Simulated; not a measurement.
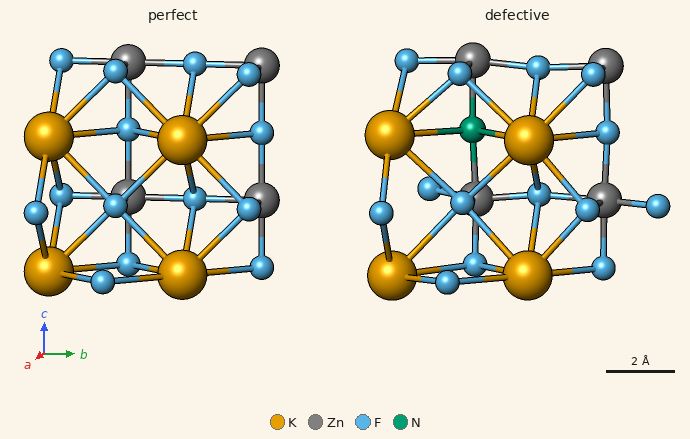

Left: perfect KZnF$_{3}$. Right: the same region with a pair of point defects, after relaxing the atoms in a supercell of 40 sites. The picture is a ball-and-stick view of the atoms within 5.2 Å of one point, in a slice 5.0 Å thick across the line of sight, seen slightly off an axis.

Method: DFT, PBEsol, PAW, plane waves. Set-up: plane-wave cutoff 420 eV; k-point mesh 1 × 1 × 1; mesh shifted by (0.25, 0.25, 0.25); collinear spin. Fermi-Dirac smearing of 0.01 eV. A uniform background neutralises the charged cell. The axes drawn are those of the host's conventional cell.

Which defect is it?

Answer. A fluorine atom is replaced by nitrogen and an extra fluorine atom is put between the host's atoms (an interstitial), the two sites 3.5 Å apart.

The charge state of the cell is +1.

How does the lattice respond?

Answer. In the host the F atom has 2 Zn at 2.03 Å; the N atom ends with 2 Zn at 2.08 to 2.09 Å. The F atom starts with 4 F at 2.02 to 2.03 Å, 2 K at 2.02 to 2.03 Å around its place and ends with 2 Zn at 1.98 to 2.12 Å, 1 F at 2.31 Å. Of the host's atoms, a fluorine atom moves furthest from its site, by 2.11 Å. The F atom itself moves 1.86 Å from where it was put. The cell's net moment is 4.00 μB.

Limits of the set-up: the periodic images lie only 8.1 Å apart, so the values are limited by the cell's size; the cell is charged, on a uniform background, and energies carry no finite-size correction.

Run time: the PBEsol relaxation behind this (41 atoms in its input) took 3 min of wall time on 7 threads of Arm Neoverse V2. Launch command: `dft run in.yaml --threads 7 --pin off --max-ram 13300MiB --runs-dir r --events-out ev --progress --plain`. The machine was shared, and the program was a development build.
